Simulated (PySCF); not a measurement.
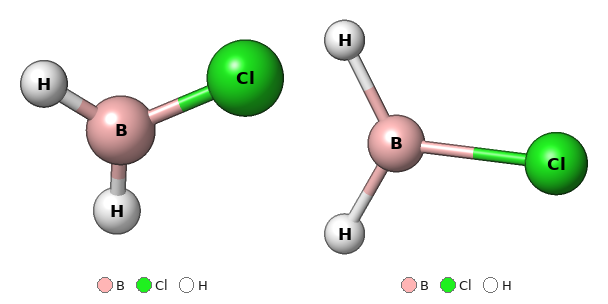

Figure made from data computed with PySCF.

The same structure drawn twice, from different directions.

Identify the structure.

Formula BClH2. The point group is C2v. All atoms lie on one plane. Coordination: 1 B trigonal planar.

Timing: a run of the PBE0-D4/def2-TZVP relaxation behind this (4 atoms in its input) took 16 s of wall time on 4 threads of Arm Neoverse V2. The host was shared with other jobs, which can slow a run.
